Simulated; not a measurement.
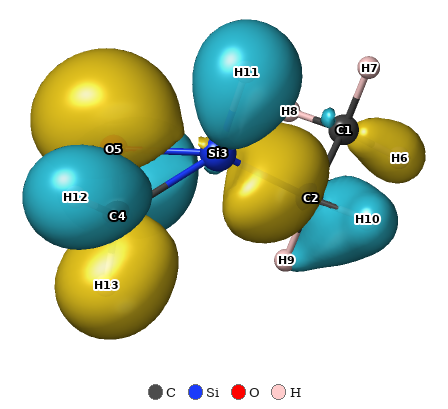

C₃H₈OSi (SMILES CC[SiH]1CO1). The HOMO−1 at ±0.08 Å⁻³ᐟ² (yellow and cyan are the two phases), seen at an oblique angle.

Geometry: PBE0-D4/def2-TZVP.

The calculation used RKS PBE0-D4/def2-TZVPP.

```yaml
atoms:
  - { symbol: C, position_ang: [-1.5882, 0.8505, 0.8862] }
  - { symbol: C, position_ang: [-0.0721, 0.7183, 0.7357] }
  - { symbol: Si, position_ang: [0.4351, -0.8347, -0.1487] }
  - { symbol: C, position_ang: [1.7079, -0.9102, -1.4270] }
  - { symbol: O, position_ang: [0.2812, -0.8724, -1.8047] }
  - { symbol: H, position_ang: [-1.8544, 1.7609, 1.4282] }
  - { symbol: H, position_ang: [-2.0122, 0.0063, 1.4363] }
  - { symbol: H, position_ang: [-2.0811, 0.8895, -0.0878] }
  - { symbol: H, position_ang: [0.3395, 1.5679, 0.1823] }
  - { symbol: H, position_ang: [0.4108, 0.7240, 1.7199] }
  - { symbol: H, position_ang: [0.0077, -2.0684, 0.5564] }
  - { symbol: H, position_ang: [2.1943, -1.8418, -1.7100] }
  - { symbol: H, position_ang: [2.2519, -0.0248, -1.7520] }
```

Q: Describe this orbital and give its energy.

A: It lies mainly on O5 (about 55 %), Si3 (about 10 %), C4 (about 10 %) and C2 (about 5 %). Its energy is −7.86 eV.

The PBE0-D4/def2-TZVPP single point behind this (13 atoms in its input) took 3.2 s of wall time on 4 threads of Arm Neoverse V1. Command: `dft run in.yaml --threads 4 --pin off --events-out ev --progress --plain --max-ram 10444MiB`. The host was shared, so the time is rough. The program was a development build.
